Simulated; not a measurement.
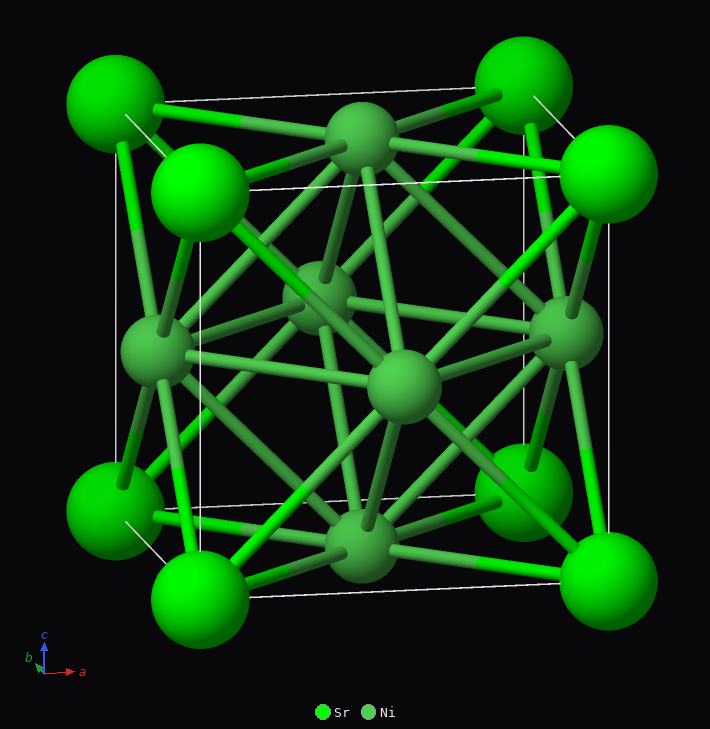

The figure gives a ball-and-stick picture of the atoms, viewed slightly off an axis. The conventional unit cell is outlined; an atom on or near a face, edge or corner is repeated at each equivalent position.

SrNi$_{3}$, Cu₃Au (L1₂) type, space group Pm-3m (No. 221), a = 3.995 Å, b = 3.995 Å, c = 3.995 Å, α = 90.00°, β = 90.00°, γ = 90.00°. The initial geometry was a structure type filled with these elements by a generator (whether the compound takes this form wasn't checked). Earlier steps of the study, as a rule a relaxation of our own, may have changed the cell and positions, so they can lie some per cent off the listed ones. It was run through an electronic-structure code as a DFT input.

This one geometry was computed with an electronic-structure code (DFT, plane waves, PAW) at five levels of theory: PBE, PBE with spin-orbit coupling, LDA, PBEsol and r2SCAN.

**Which level gives the highest pressure at this volume, and what does that say about its equilibrium volume?**

Highest: PBE (-0.2 GPa) and PBE with spin-orbit coupling (0.0 GPa), which points to the largest equilibrium volume. Lowest, with the smallest volume: LDA (-9.3 GPa). Levels within 0.5 GPa of each other can't be told apart.

**How does the band gap change with the level of theory?**

All levels give a metal.

**Collect the results in a table.**

| level | cutoff (eV) | k-mesh of the run's cell | gap (eV) | pressure (GPa) |
| --- | --- | --- | --- | --- |
| PBE | 420 | 8×8×8 | metal | -0.2 |
| PBE with spin-orbit coupling | 420 | 8×8×8 | metal | 0.0 |
| LDA | 420 | 8×8×8 | metal | -9.3 |
| PBEsol | 420 | 8×8×8 | metal | -5.5 |
| r2SCAN | 500 | 8×8×8 | metal | -2.7 |

Gaps are taken on the k-mesh, the band path or extra points of each run.

Wall times with 4 atoms in the input: PBE single point, 2.1 s; LDA single point, 6.3 s; PBEsol single point, 6.8 s; r2SCAN single point, 24 s; PBE single point with spin-orbit coupling, 2.5 min. They ran on 2 threads of Arm Neoverse V2. Launch command: `dft run input.yaml --threads 2 --pin off --max-ram 2662MiB --backend cpu --events-out ev --progress --plain --runs-dir out`. The times give a sense of scale, and aren't a controlled comparison. The hosts were shared, and the program was a development build.
